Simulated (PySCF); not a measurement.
# Geometry relaxation, with input and output: Si2NH6O (charge −1)

Si2NH6O, charge −1, computed with PBE0-D3(BJ)/def2-SVPD geometry optimisation, gas phase (PySCF 2.14.0).

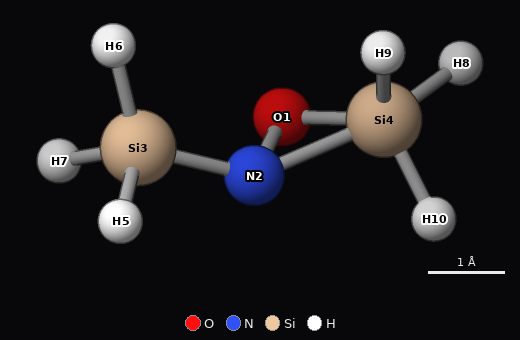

Figure 1. The structure as given in the input (ball-and-stick view, seen at a tilt; atoms are numbered from 1 in the order of the input).

### The input
```
{"job": {"xc": "PBE0", "basis": "def2-SVPD", "d3": "d3bj", "grid": 2, "kind": "geom"}, "charge": -1, "multiplicity": 1}
O     -0.359496    -1.239089    -0.403197
N      0.165744     0.137956    -0.551117
Si     1.685687     0.341725     0.127387
Si    -1.629002    -0.248174    -0.116389
H      2.091200     1.709119    -0.260633
H      1.908618     0.240772     1.602872
H      2.670054    -0.629177    -0.412854
H     -2.768119    -1.245197     0.107762
H     -1.627715     0.437668     1.189976
H     -2.136971     0.494397    -1.283806
```

The first line tells a small driver script what to run in PySCF; the rest is the geometry in Å.

Run on 1 CPU thread, shared host.

Run as:
```bash
OMP_NUM_THREADS=1 python <driver script> task.json out
```

### Output
```
step   0  E = -711.88733228  max force = 0.037993
step   1  E = -711.89510968  max force = 0.007032
step   2  E = -711.89550891  max force = 0.003814
step   3  E = -711.89599293  max force = 0.002647
step   4  E = -711.89622065  max force = 0.002891
step   5  E = -711.89646321  max force = 0.003000
step   6  E = -711.89655422  max force = 0.001759
step   7  E = -711.89659251  max force = 0.000917
step   8  E = -711.89660049  max force = 0.000627
step   9  E = -711.89660681  max force = 0.000199
optimisation converged
```

### Trajectory as extended XYZ (Å, eV, eV/Å), 10 frames, from step=0 to step=9
```
10
Properties=species:S:1:pos:R:3:forces:R:3 step=0 energy=-19371.44100
O    -0.3595   -1.2391   -0.4032    1.1468  -1.9537  -0.1879
N     0.1657    0.1380   -0.5511   -0.0266   0.5522  -0.6544
Si    1.6857    0.3417    0.1274    0.3379  -0.0009   0.0918
Si   -1.6290   -0.2482   -0.1164   -1.0357   0.5638   0.2166
H     2.0912    1.7091   -0.2606    0.2687   0.4598  -0.0476
H     1.9086    0.2408    1.6029    0.0018  -0.0219   0.5018
H     2.6700   -0.6292   -0.4128    0.4099  -0.2587  -0.1814
H    -2.7681   -1.2452    0.1078   -0.2531  -0.2266   0.0402
H    -1.6277    0.4377    1.1900   -0.2972   0.4412   0.5126
H    -2.1370    0.4944   -1.2838   -0.5526   0.4447  -0.2917
10
Properties=species:S:1:pos:R:3:forces:R:3 step=1 energy=-19371.65263
O    -0.3396   -1.2897   -0.4158   -0.0353  -0.1119   0.0753
N     0.1930    0.1191   -0.6143   -0.3616   0.1317  -0.2187
Si    1.7266    0.3211    0.1008    0.2491   0.0087   0.1881
Si   -1.6478   -0.2447   -0.1178    0.1734   0.0910   0.0064
H     2.2093    1.7123   -0.2311   -0.0535  -0.0369   0.0186
H     1.8762    0.1934    1.6146   -0.0283  -0.0180  -0.0641
H     2.7808   -0.6304   -0.4299   -0.0701   0.0255   0.0129
H    -2.7491   -1.3069    0.1344    0.0218   0.0712  -0.0081
H    -1.7431    0.5526    1.1649    0.0557  -0.0763   0.0045
H    -2.3072    0.5737   -1.2052    0.0488  -0.0850  -0.0149
10
Properties=species:S:1:pos:R:3:forces:R:3 step=2 energy=-19371.66350
O    -0.3378   -1.2941   -0.4183    0.0391  -0.1207   0.0459
N     0.1873    0.1200   -0.6306   -0.1950   0.0834  -0.1961
Si    1.7179    0.3221    0.1003    0.0815  -0.0206   0.1381
Si   -1.6377   -0.2426   -0.1182    0.1598   0.1162   0.0204
H     2.1919    1.7166   -0.2151   -0.0144   0.0034   0.0042
H     1.8478    0.1789    1.6106   -0.0188  -0.0142  -0.0163
H     2.7710   -0.6251   -0.4286   -0.0164   0.0060  -0.0085
H    -2.7414   -1.2916    0.1513   -0.0247   0.0188   0.0053
H    -1.7055    0.5557    1.1629    0.0027  -0.0364   0.0333
H    -2.2944    0.5608   -1.2139   -0.0137  -0.0358  -0.0263
10
Properties=species:S:1:pos:R:3:forces:R:3 step=3 energy=-19371.67667
O    -0.3248   -1.3006   -0.4293    0.1149  -0.1174  -0.0094
N     0.1826    0.1226   -0.6814    0.0584   0.0108  -0.1361
Si    1.6981    0.3214    0.0978   -0.1354  -0.0337   0.0547
Si   -1.6074   -0.2318   -0.1214    0.0146   0.0851   0.0660
H     2.1634    1.7249   -0.1763    0.0423   0.0329  -0.0066
H     1.7688    0.1420    1.6031   -0.0072  -0.0052   0.0272
H     2.7585   -0.6158   -0.4214    0.0422  -0.0027  -0.0260
H    -2.7157   -1.2588    0.1974   -0.0493  -0.0491   0.0159
H    -1.6334    0.5671    1.1606   -0.0351   0.0358   0.0253
H    -2.2910    0.5296   -1.2286   -0.0455   0.0435  -0.0110
10
Properties=species:S:1:pos:R:3:forces:R:3 step=4 energy=-19371.68287
O    -0.3122   -1.3061   -0.4451    0.0975  -0.0756  -0.0262
N     0.1831    0.1218   -0.7255    0.1312  -0.0194  -0.1057
Si    1.6806    0.3199    0.0950   -0.1487  -0.0273   0.0230
Si   -1.5846   -0.2251   -0.1239   -0.0829   0.0330   0.0879
H     2.1518    1.7279   -0.1498    0.0448   0.0228  -0.0044
H     1.7007    0.1184    1.5975   -0.0043   0.0019   0.0245
H     2.7546   -0.6089   -0.4098    0.0440   0.0029  -0.0190
H    -2.6933   -1.2435    0.2347   -0.0141  -0.0437   0.0069
H    -1.5831    0.5809    1.1560   -0.0359   0.0491   0.0019
H    -2.2985    0.5154   -1.2284   -0.0317   0.0563   0.0111
10
Properties=species:S:1:pos:R:3:forces:R:3 step=5 energy=-19371.68947
O    -0.2929   -1.3159   -0.4781    0.0259   0.0109  -0.0260
N     0.1878    0.1157   -0.7985    0.1346  -0.0378  -0.0594
Si    1.6500    0.3158    0.0891   -0.0653  -0.0093   0.0007
Si   -1.5505   -0.2174   -0.1270   -0.1543  -0.0464   0.0892
H     2.1384    1.7273   -0.1140    0.0201   0.0025  -0.0005
H     1.5874    0.0906    1.5859    0.0003   0.0089   0.0070
H     2.7527   -0.5985   -0.3819    0.0202   0.0066  -0.0016
H    -2.6507   -1.2289    0.2920    0.0340  -0.0179  -0.0119
H    -1.5076    0.6054    1.1449   -0.0178   0.0387  -0.0266
H    -2.3156    0.5065   -1.2118    0.0023   0.0438   0.0291
10
Properties=species:S:1:pos:R:3:forces:R:3 step=6 energy=-19371.69194
O    -0.2884   -1.3193   -0.4950   -0.0259   0.0479  -0.0060
N     0.1917    0.1110   -0.8241    0.0696  -0.0243  -0.0380
Si    1.6400    0.3137    0.0861    0.0013   0.0060   0.0066
Si   -1.5426   -0.2179   -0.1266   -0.0904  -0.0625   0.0541
H     2.1388    1.7241   -0.1088   -0.0023  -0.0060  -0.0006
H     1.5490    0.0909    1.5819    0.0027   0.0052  -0.0025
H     2.7554   -0.5966   -0.3657   -0.0013   0.0028   0.0057
H    -2.6332   -1.2333    0.3081    0.0340   0.0005  -0.0154
H    -1.4870    0.6138    1.1397   -0.0018   0.0138  -0.0238
H    -2.3245    0.5141   -1.1950    0.0142   0.0165   0.0199
10
Properties=species:S:1:pos:R:3:forces:R:3 step=7 energy=-19371.69299
O    -0.2899   -1.3191   -0.5039   -0.0447   0.0472   0.0100
N     0.1943    0.1086   -0.8309    0.0144  -0.0045  -0.0256
Si    1.6386    0.3134    0.0847    0.0244   0.0132   0.0115
Si   -1.5445   -0.2213   -0.1249   -0.0032  -0.0445   0.0145
H     2.1422    1.7216   -0.1153   -0.0106  -0.0049  -0.0012
H     1.5415    0.1009    1.5819    0.0020  -0.0002  -0.0035
H     2.7579   -0.5985   -0.3555   -0.0085  -0.0022   0.0058
H    -2.6268   -1.2432    0.3078    0.0092   0.0063  -0.0076
H    -1.4859    0.6138    1.1383    0.0082  -0.0054  -0.0059
H    -2.3283    0.5243   -1.1817    0.0089  -0.0051   0.0020
10
Properties=species:S:1:pos:R:3:forces:R:3 step=8 energy=-19371.69320
O    -0.2906   -1.3185   -0.5076   -0.0302   0.0322   0.0083
N     0.1952    0.1082   -0.8350    0.0094  -0.0004  -0.0162
Si    1.6374    0.3143    0.0842    0.0145   0.0085   0.0063
Si   -1.5441   -0.2228   -0.1241    0.0095  -0.0268   0.0042
H     2.1406    1.7219   -0.1181   -0.0061  -0.0011  -0.0012
H     1.5367    0.1053    1.5815    0.0011   0.0000  -0.0009
H     2.7572   -0.5995   -0.3502   -0.0039  -0.0025   0.0033
H    -2.6238   -1.2461    0.3084   -0.0032   0.0036  -0.0020
H    -1.4811    0.6117    1.1387    0.0066  -0.0069   0.0015
H    -2.3285    0.5262   -1.1773    0.0023  -0.0066  -0.0033
10
Properties=species:S:1:pos:R:3:forces:R:3 step=9 energy=-19371.69337
O    -0.2916   -1.3173   -0.5112   -0.0034   0.0066   0.0029
N     0.1962    0.1082   -0.8386    0.0076   0.0026  -0.0042
Si    1.6369    0.3164    0.0836   -0.0049   0.0002  -0.0009
Si   -1.5441   -0.2254   -0.1232    0.0074  -0.0025  -0.0009
H     2.1384    1.7235   -0.1230    0.0012   0.0020  -0.0010
H     1.5335    0.1125    1.5814   -0.0001   0.0009   0.0016
H     2.7566   -0.6004   -0.3440    0.0024  -0.0005  -0.0003
H    -2.6226   -1.2493    0.3081   -0.0102   0.0001   0.0025
H    -1.4757    0.6059    1.1409    0.0026  -0.0051   0.0050
H    -2.3286    0.5266   -1.1737   -0.0027  -0.0043  -0.0047
```

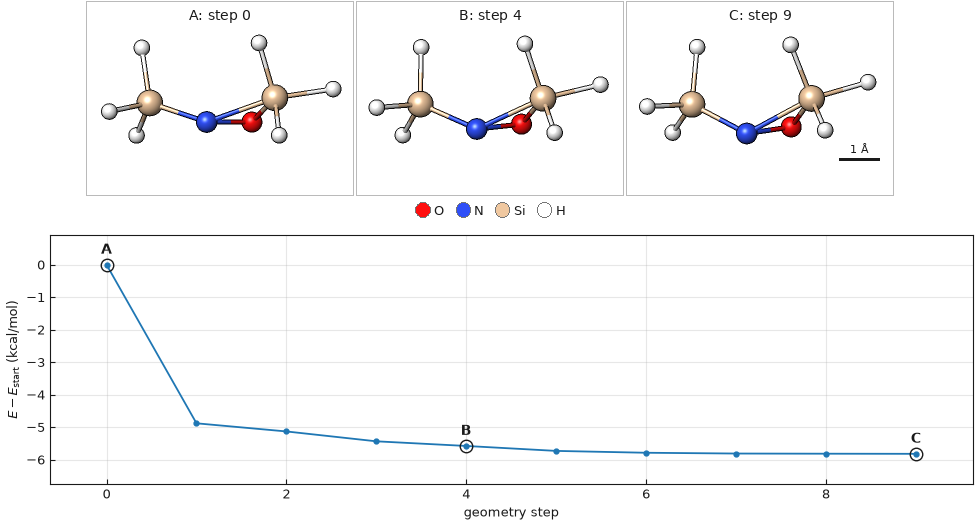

Figure 2. Frames of the relaxation (ball-and-stick view, seen at a tilt) above the curves, on which the letters mark them (steps are counted from 0).

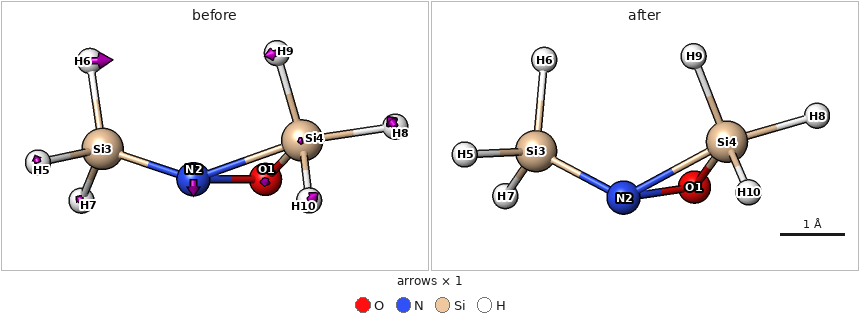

Figure 3. Before (left) and after (right) the relaxation, at one scale (ball-and-stick view, seen at a tilt). The pink arrows give the displacements, at true length. H6 moves most after the best rigid fit: 0.40 Å. By element the largest moves are H 0.40 Å, N 0.29 Å, O 0.15 Å, Si 0.09 Å. Distances before and after: O1–Si4 1.636 → 1.706 Å, O1–N2 1.481 → 1.542 Å, N2–Si3 1.677 → 1.723 Å, Si4–H10 1.474 → 1.511 Å. Among the angles that change: Si3–N2–Si4 142.6° → 125.6°, H9–Si4–H10 117.9° → 109.3°, O1–N2–Si3 113.2° → 105.2°. Over 9 geometry steps the energy falls by 5.82 kcal/mol. The largest force component goes from 2 to 0.01 eV/Å. (Atoms are counted from 1 in the order of the input.)

### Summary

```tsv
quantity	value
outcome	converged
total energy	−711.896607 hartree
point group	C1
wall time	83 s
peak memory	0.57 GiB
```

Hardware: one thread of Intel Xeon at 2.6 GHz. The machine was shared with other jobs.
